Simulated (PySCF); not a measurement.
## Spin–spin coupling calculation of CH$_{3}$GeO$_{2}$S (charge −1)

The run: spin–spin coupling calculation of CH$_{3}$GeO$_{2}$S, charge −1. Method and program: PBE0/cc-pVTZ indirect spin-spin coupling, non-relativistic, IEF-PCM cyclohexane (PySCF 2.14.0).

The geometry comes from this level: GFN2-xTB. It belongs to a series of runs on one base structure; here: solvent cyclohexane; PBE0/cc-pVTZ; guess sap. Figures and captions count atoms from 1; the log counts them from 0 in places.

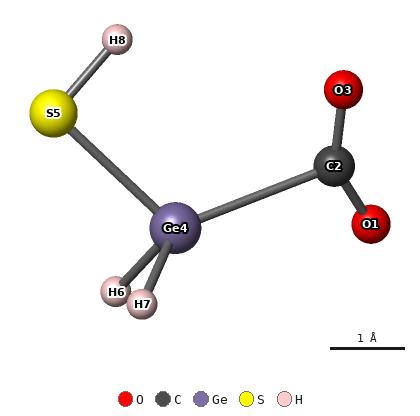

*The structure (ball-and-stick view, seen at a tilt; atoms are numbered from 1 in the order of the input). Sticks mark near contacts.*

The input:
```
{"job": {"kind": "j", "xc": "PBE0", "basis": "cc-pVTZ", "solvent": "cyclohexane", "scf": {"guess": "sap"}}, "charge": -1, "multiplicity": 1}
O      2.546574     0.386363     0.273417
C      1.526855     0.921509     0.553373
O      1.002746     1.939141     0.861408
Ge    -0.165895    -0.737470     0.408407
S     -2.266453    -0.026031    -0.225239
H     -0.031916    -1.921477    -0.673753
H     -0.672992    -1.802456     1.522082
H     -1.929861     1.249834    -0.122339
```

The first line tells a small driver script what to run in PySCF; the rest is the geometry in Å.

Launched with:
```bash
OMP_NUM_THREADS=1 python <driver script> task.json out
```

Log:
```
final grid: 74528 points
cycle   1  E = -2664.0680483663  dE =  1.957e-01  |g| = 2.096e+00  |ddm| = 7.059e+00
cycle   2  E = -2659.0959297635  dE =  4.972e+00  |g| = 4.108e+00  |ddm| = 9.322e+00
cycle   3  E = -2664.9669724449  dE = -5.871e+00  |g| = 8.373e-01  |ddm| = 7.715e+00
cycle   4  E = -2665.1719753146  dE = -2.050e-01  |g| = 3.730e-01  |ddm| = 2.137e+00
cycle   5  E = -2665.1847253746  dE = -1.275e-02  |g| = 3.183e-01  |ddm| = 6.965e-01
cycle   6  E = -2665.2023684709  dE = -1.764e-02  |g| = 5.526e-02  |ddm| = 3.446e-01
cycle   7  E = -2665.2031156698  dE = -7.472e-04  |g| = 1.061e-02  |ddm| = 8.450e-02
cycle   8  E = -2665.2031508405  dE = -3.517e-05  |g| = 3.854e-03  |ddm| = 2.739e-02
cycle   9  E = -2665.2031552470  dE = -4.407e-06  |g| = 1.546e-03  |ddm| = 8.317e-03
cycle  10  E = -2665.2031557350  dE = -4.880e-07  |g| = 4.330e-04  |ddm| = 2.212e-03
cycle  11  E = -2665.2031557642  dE = -2.925e-08  |g| = 1.856e-04  |ddm| = 7.004e-04
cycle  12  E = -2665.2031557703  dE = -6.070e-09  |g| = 6.119e-05  |ddm| = 2.800e-04
cycle  13  E = -2665.2031557710  dE = -6.680e-10  |g| = 8.424e-06  |ddm| = 8.571e-05
converged SCF energy = -2665.2031557710

Indirect spin-spin couplings (Hz)
  i      j    bonds     total        FC       PSO       DSO        SD
  0 O    1 C    1     -1.120    -7.006     7.109    -0.131    -1.091
  0 O    2 O    2     -4.626    -5.590    -2.128    -0.060     3.152
  0 O    4 S    3      0.048     0.018    -0.026     0.015     0.040
  0 O    5 H    3     -0.006    -0.031    -0.030     0.065    -0.009
  0 O    6 H    3     -4.434    -4.599    -0.063     0.250    -0.021
  0 O    7 H    4     -0.733    -0.818    -0.044     0.109     0.021
  1 C    2 O    1     -1.074    -6.898     7.082    -0.133    -1.125
  1 C    4 S    2     -0.332    -0.325    -0.022    -0.011     0.027
  1 C    5 H    2      1.726     2.198    -0.076    -0.383    -0.013
  1 C    6 H    2      0.581     1.156    -0.037    -0.521    -0.017
  1 C    7 H    3      0.292     0.238    -0.173     0.233    -0.006
  2 O    4 S    3      0.066     0.144    -0.194     0.002     0.115
  2 O    5 H    3     -4.810    -5.031    -0.089     0.355    -0.045
  2 O    6 H    3     -3.616    -3.771    -0.069     0.271    -0.046
  2 O    7 H    4     -0.660    -0.563     0.136    -0.240     0.007
  4 S    5 H    2      4.529     4.486     0.107    -0.048    -0.016
  4 S    6 H    2      3.985     3.951     0.094    -0.044    -0.016
  4 S    7 H    1     18.329    12.169     5.820     0.144     0.196
  5 H    6 H    2     -4.391    -4.317     0.172    -0.305     0.059
  5 H    7 H    3      1.014     2.881     0.811    -2.673    -0.005
  6 H    7 H    3     -0.315     1.360     0.755    -2.421    -0.009
```

Summary:

```csv
quantity,value
outcome,converged
total energy,−2665.203156 hartree
HOMO,−3.77 eV
LUMO,2.29 eV
hardware,"1 CPU thread, shared host"
wall time,46 s
peak memory,0.9 GiB
```

Settings chosen away from the usual ones: solvent cyclohexane; PBE0/cc-pVTZ; guess sap. Spin–orbit coupling is left out, which matters for the heavy atoms.

Hardware used: one thread of Arm Neoverse V2. The machine was shared with other jobs.
